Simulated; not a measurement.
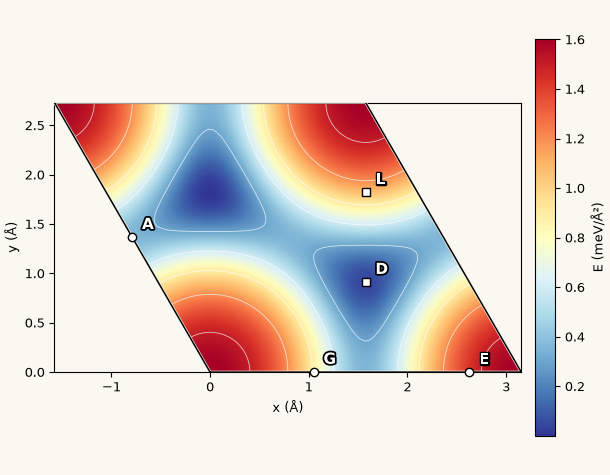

A bilayer of two SiCF₂ sheets of the chair type (8 atoms in the cell). The upper layer of a bilayer is slid over the lower one; relaxed at each slide: the heights of all atoms; the origin of the map has F8 above F3. Places are given modulo a cell vector. The map is drawn in real space over the plane of the slide. The grid has 6 × 6 points; 10 points were computed and 26 follow by symmetry. All energies are given in meV/Å² relative to the lowest grid point. Level of theory: DFT PBE+D3(BJ), scalar-relativistic, plane waves, PAW. Settings: cutoff 420 eV, k-mesh 9×9×1, gaussian smearing 0.05 eV, no spin polarisation.

The picture shows a smooth colour map with a few white contour lines, the outline of one cell of the plane, lettered points. Between grid points the surface is interpolated.

Question: Is G the lowest point of the computed grid?

Answer: No. G lies 0.88 meV/Å² above the lowest grid point, which is at (2/6, 4/6) of the cell vectors.

Question: What kind of point is each of A, D, G, L: minimum, saddle, maximum or slope?

Answer: A: saddle point; D: minimum; G: on a slope; L: on a slope. (In these two coordinates alone; a stationary point may lie a little off the grid point.)

Question: Rank the lettered points by energy, lowest first.

Answer: D (0.043 meV/Å²), A (0.35 meV/Å²), G (0.88 meV/Å²), L (1.06 meV/Å²), E (1.43 meV/Å²).

The run behind this (8 atoms in its input) took 16 min (wall time) on one thread of Arm Neoverse V2. The command was `dft run input.yaml --threads 1 --pin off --max-ram 3072MiB --backend cpu --events-out ev --progress --plain --runs-dir out`. The host was shared with other jobs. The program was a development build.
